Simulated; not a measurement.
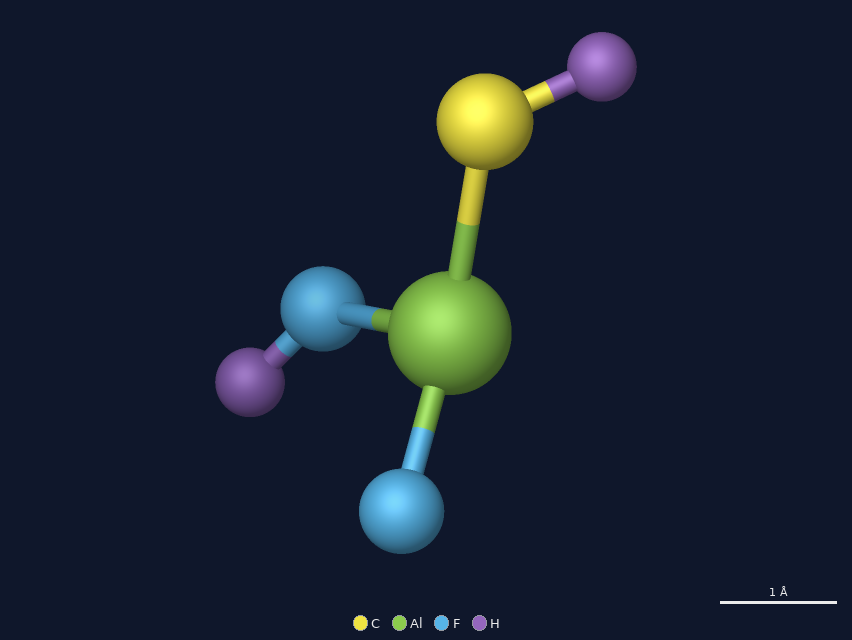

Every bond is drawn as one stick, whatever its order.

The species has charge +1 and is a spin singlet. The geometry was computed by an optimisation with PBE-D4/def2-SVP. No frequency run is at hand to confirm it as a minimum.

Describe the molecule.

It has 6 atoms: 1 carbon, 2 hydrogen, 1 aluminium and 2 fluorine (CH2AlF2(+)). This geometry has C1 symmetry. Coordination, clear cases only: 1 C bent; 1 F bent.

Timing: the run behind this (6 atoms in its input) took 15 s of wall time on 2 threads of Arm Neoverse V1. The host was shared, so the time is rough. The program was a development build.
